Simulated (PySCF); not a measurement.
# NMR shielding calculation, with input and output: C₂H₃B₂F₂N

C₂H₃B₂F₂N, computed with GIAO PBE0/pcSseg-1 NMR shielding, non-relativistic, gas phase (PySCF 2.14.0).

The geometry comes from this level: GFN2-xTB. Figures and captions count atoms from 1; the log counts them from 0 in places.

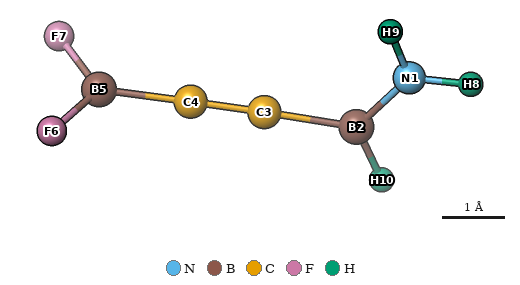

**Figure 1.** The structure (ball-and-stick view, seen at a tilt; atoms are numbered from 1 in the order of the input).

**Results in brief**

- outcome: converged
- total energy: −381.834775 hartree
- HOMO: −8.36 eV
- LUMO: −1.36 eV
- dipole moment: 3.92 D
- isotropic shielding, N: 144.5 ppm
- isotropic shielding, B: 73.7 to 84.6 ppm
- isotropic shielding, C: 62.0 to 76.5 ppm
- isotropic shielding, F: 244.6 to 245.3 ppm
- isotropic shielding, H: 27.1 ppm
- hardware: 1 CPU thread, shared host
- wall time: 16 s
- peak memory: 0.63 GiB

**Input file**
```
{"job": {"kind": "nmr", "xc": "PBE0", "basis": "pcSseg-1"}, "charge": 0, "multiplicity": 1}
N     -2.252035    -0.641873     0.169784
B     -1.444375    -0.045878    -0.776389
C      0.038440     0.134500    -0.486622
C      1.223920     0.292678    -0.278021
B      2.694751     0.502409    -0.021629
F      3.182164     1.627996     0.470757
F      3.606188    -0.424095    -0.262763
H     -3.239426    -0.789682     0.047348
H     -1.911887    -0.975642     1.056761
H     -1.888856     0.324241    -1.794596
```

The first line tells a small driver script what to run in PySCF; the rest is the geometry in Å.

Command:
```bash
OMP_NUM_THREADS=1 python <driver script> task.json out
```

**The program's output**
```
coarse grid: 9440 points
cycle   1  E = -381.7024329451  dE =  8.586e-01  |g| = 6.853e-01  |ddm| = 3.050e+00
cycle   2  E = -381.6503128024  dE =  5.212e-02  |g| = 9.273e-01  |ddm| = 8.843e-01
cycle   3  E = -381.7836091615  dE = -1.333e-01  |g| = 1.284e-01  |ddm| = 4.740e-01
cycle   4  E = -381.7867986799  dE = -3.190e-03  |g| = 6.337e-02  |ddm| = 1.209e-01
cycle   5  E = -381.7877335640  dE = -9.349e-04  |g| = 1.826e-02  |ddm| = 5.007e-02
cycle   6  E = -381.7878185515  dE = -8.499e-05  |g| = 3.655e-03  |ddm| = 1.772e-02
cycle   7  E = -381.7878215698  dE = -3.018e-06  |g| = 1.082e-03  |ddm| = 2.894e-03
final grid: 95152 points
cycle   8  E = -381.8347697315  dE = -5.136e-05  |g| = 5.058e-03  |ddm| = 2.482e-02
cycle   9  E = -381.8347681577  dE =  1.574e-06  |g| = 5.887e-03  |ddm| = 7.161e-03
cycle  10  E = -381.8347749422  dE = -6.785e-06  |g| = 9.133e-04  |ddm| = 3.434e-03
cycle  11  E = -381.8347751426  dE = -2.004e-07  |g| = 2.352e-04  |ddm| = 8.662e-04
cycle  12  E = -381.8347751521  dE = -9.508e-09  |g| = 1.316e-04  |ddm| = 2.299e-04
cycle  13  E = -381.8347751561  dE = -3.958e-09  |g| = 4.716e-05  |ddm| = 1.118e-04
cycle  14  E = -381.8347751566  dE = -5.826e-10  |g| = 7.657e-06  |ddm| = 3.634e-05
```

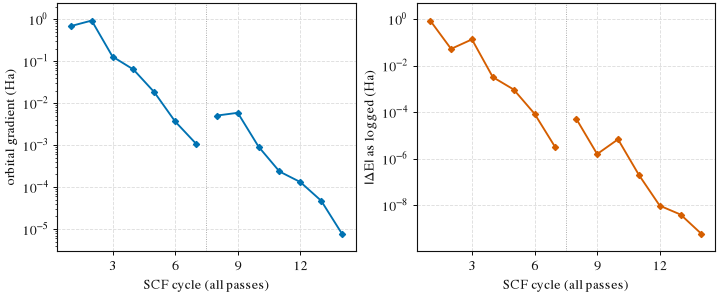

**Figure 2.** Convergence of the self-consistent field: orbital gradient and size of the energy change against the SCF cycle. The dotted line marks the change from a coarse to the final integration grid. The first 7 cycles use a coarse grid, the final grid takes over at cycle 8, and the field converges after 14 cycles in all.

```
converged SCF energy = -381.8347751566

GIAO shielding tensors (ppm)
atom      isotropic    diamagn.    paramagn.     s11        s22        s33       span
  0 N      144.487     317.505    -173.018     27.743    184.635    221.084    193.342
  1 B       73.748     197.279    -123.531     34.484     61.918    124.842     90.358
  2 C       62.010     260.144    -198.133    -53.489    -19.491    259.010    312.499
  3 C       76.467     264.596    -188.129     -7.518      9.555    227.365    234.883
  4 B       84.579     195.451    -110.872     75.588     87.942     90.207     14.618
  5 F      244.616     467.292    -222.676     68.208    298.329    367.311    299.103
  6 F      245.301     466.991    -221.690     69.146    298.976    367.781    298.635
  7 H       27.150      28.488      -1.339     23.079     24.289     34.082     11.003
  8 H       27.150      32.281      -5.130     22.869     25.427     33.155     10.286
  9 H       27.125      29.352      -2.227     25.820     27.577     27.978      2.157
```

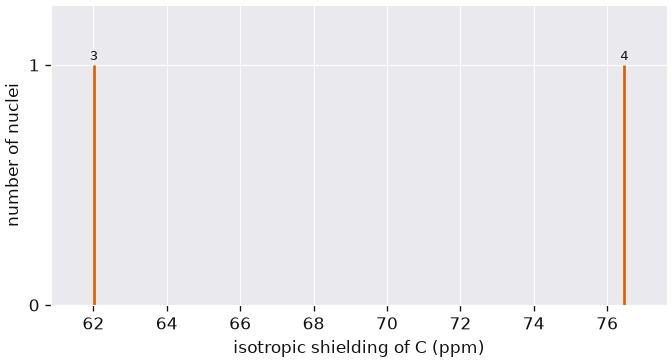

**Figure 3.** Isotropic shieldings of the carbon nuclei in this fixed geometry, labelled by atom number; shielding grows to the right, so chemical shift grows to the left. The least shielded is C3 (62.0 ppm), the most shielded C4 (76.5 ppm).

Hardware used: one thread of Arm Neoverse N1. The machine was shared with other jobs.
